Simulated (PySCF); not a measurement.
## NMR shielding calculation, with input and output: C4H9N

C4H9N (Pyrrolidine (eq and ax)), SMILES C1CCNC1, computed with GIAO PBE0/pcSseg-1 NMR shielding, non-relativistic, IEF-PCM methanol (PySCF 2.14.0).

The geometry comes from this level: PBE0-D3(BJ)/def2-SVP. It belongs to a series of runs on one base structure; here: solvent methanol. Figures and captions count atoms from 1; the log counts them from 0 in places.

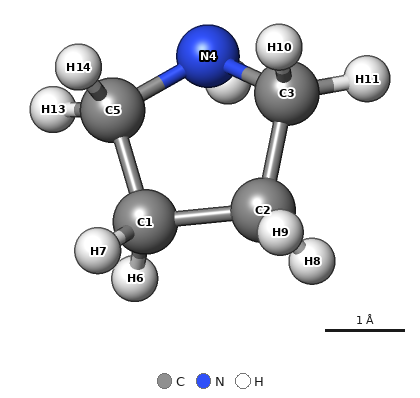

**Figure 1.** The structure as given in the input (ball-and-stick view, seen at a tilt; atoms are numbered from 1 in the order of the input). Bond lengths as drawn: C–C 1.54 Å, C–H 1.10 Å, C–N 1.45 Å and H–N 1.02 Å.

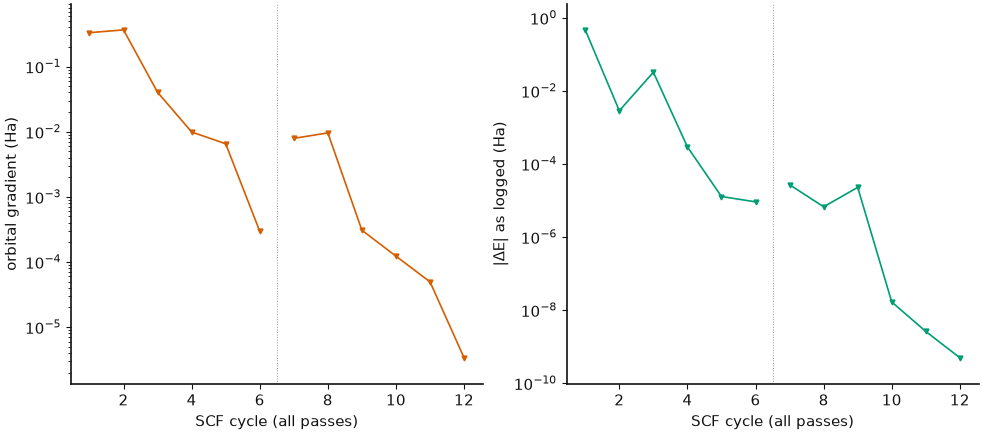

**Figure 2.** Convergence of the self-consistent field: orbital gradient and size of the energy change against the SCF cycle. The dotted line marks the change from a coarse to the final integration grid. The first 6 cycles use a coarse grid, the final grid takes over at cycle 7, and the field converges after 12 cycles in all.

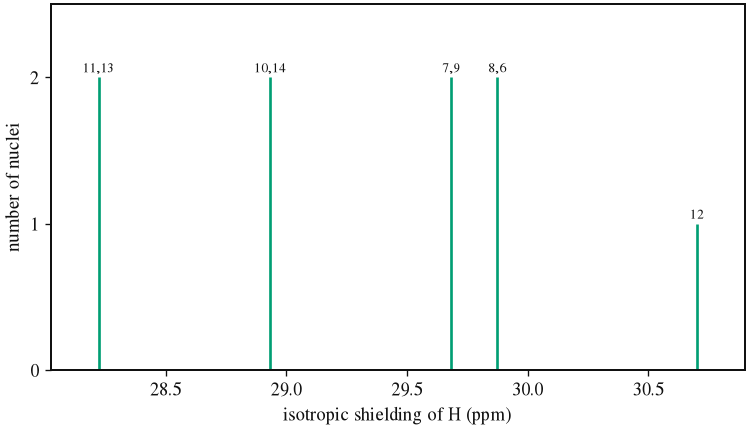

**Figure 3.** Isotropic shieldings of the hydrogen nuclei in this fixed geometry, labelled by atom number; shielding grows to the right, so chemical shift grows to the left. The least shielded is H11 (28.2 ppm), the most shielded H12 (30.7 ppm).

These pictures come from the run below.

**Input file**
```
{"job": {"kind": "nmr", "xc": "PBE0", "basis": "pcSseg-1", "solvent": "methanol", "pop": false}, "charge": 0, "multiplicity": 1}
C     -0.196869    -1.157716     0.120133
C      1.140527    -0.387600     0.067321
C      0.713051     1.095544     0.009854
N     -0.646050     1.125144    -0.505340
C     -1.267330    -0.044982     0.092957
H     -0.302109    -1.818253    -0.754698
H     -0.285337    -1.796765     1.011650
H      1.713905    -0.661164    -0.832133
H      1.787894    -0.599217     0.931702
H      0.708703     1.523255     1.028042
H      1.380763     1.724863    -0.596889
H     -0.618563     1.003376    -1.516967
H     -2.184037    -0.326310    -0.446044
H     -1.568365     0.209664     1.124580
```

The first line tells a small driver script what to run in PySCF; the rest is the geometry in Å.

Command:
```bash
OMP_NUM_THREADS=1 python <driver script> task.json out
```

**What the program printed**
```
coarse grid: 10992 points
cycle   1  E = -212.2465736584  dE =  4.643e-01  |g| = 3.314e-01  |ddm| = 3.166e+00
cycle   2  E = -212.2437260315  dE =  2.848e-03  |g| = 3.655e-01  |ddm| = 6.327e-01
cycle   3  E = -212.2758783002  dE = -3.215e-02  |g| = 4.030e-02  |ddm| = 3.345e-01
cycle   4  E = -212.2761689753  dE = -2.907e-04  |g| = 9.905e-03  |ddm| = 3.120e-02
cycle   5  E = -212.2761817408  dE = -1.277e-05  |g| = 6.525e-03  |ddm| = 1.283e-02
cycle   6  E = -212.2761908608  dE = -9.120e-06  |g| = 2.961e-04  |ddm| = 4.784e-03
final grid: 104176 points
cycle   7  E = -212.3052408138  dE = -2.690e-05  |g| = 7.893e-03  |ddm| = 2.476e-02
cycle   8  E = -212.3052341388  dE =  6.675e-06  |g| = 9.586e-03  |ddm| = 1.450e-02
cycle   9  E = -212.3052568095  dE = -2.267e-05  |g| = 3.070e-04  |ddm| = 7.751e-03
cycle  10  E = -212.3052568260  dE = -1.653e-08  |g| = 1.228e-04  |ddm| = 2.855e-04
cycle  11  E = -212.3052568286  dE = -2.582e-09  |g| = 4.950e-05  |ddm| = 1.141e-04
cycle  12  E = -212.3052568291  dE = -4.923e-10  |g| = 3.382e-06  |ddm| = 4.034e-05
converged SCF energy = -212.3052568291

GIAO shielding tensors (ppm)
atom      isotropic    diamagn.    paramagn.     s11        s22        s33       span
  0 C      158.009     248.215     -90.207    129.787    168.490    175.749     45.963
  1 C      158.060     248.236     -90.177    129.777    168.643    175.758     45.981
  2 C      133.981     245.574    -111.593     94.668    137.692    169.583     74.916
  3 N      208.097     321.295    -113.198    174.124    218.065    232.101     57.977
  4 C      133.964     245.588    -111.625     94.713    137.677    169.501     74.788
  5 H       29.877      30.307      -0.430     24.661     27.834     37.134     12.473
  6 H       29.683      29.886      -0.203     24.950     27.235     36.865     11.915
  7 H       29.872      30.275      -0.403     24.662     27.828     37.127     12.465
  8 H       29.686      29.862      -0.176     24.946     27.241     36.870     11.923
  9 H       28.931      29.557      -0.627     22.999     27.595     36.198     13.199
 10 H       28.221      29.094      -0.873     23.460     26.544     34.661     11.201
 11 H       30.702      32.962      -2.260     22.767     28.155     41.183     18.416
 12 H       28.223      29.144      -0.922     23.462     26.540     34.667     11.205
 13 H       28.935      29.595      -0.660     23.010     27.592     36.203     13.192
```

**Key numbers**

```json
{"quantity": "outcome", "value": "converged"}
{"quantity": "total energy", "value": "−212.305257 hartree"}
{"quantity": "HOMO", "value": "−6.67 eV"}
{"quantity": "LUMO", "value": "1.43 eV"}
{"quantity": "dipole moment", "value": "1.69 D"}
{"quantity": "isotropic shielding, C", "value": "134.0 to 158.1 ppm"}
{"quantity": "isotropic shielding, N", "value": "208.1 ppm"}
{"quantity": "isotropic shielding, H", "value": "28.2 to 30.7 ppm"}
{"quantity": "hardware", "value": "1 CPU thread, shared host"}
{"quantity": "wall time", "value": "28 s"}
{"quantity": "peak memory", "value": "0.75 GiB"}
```
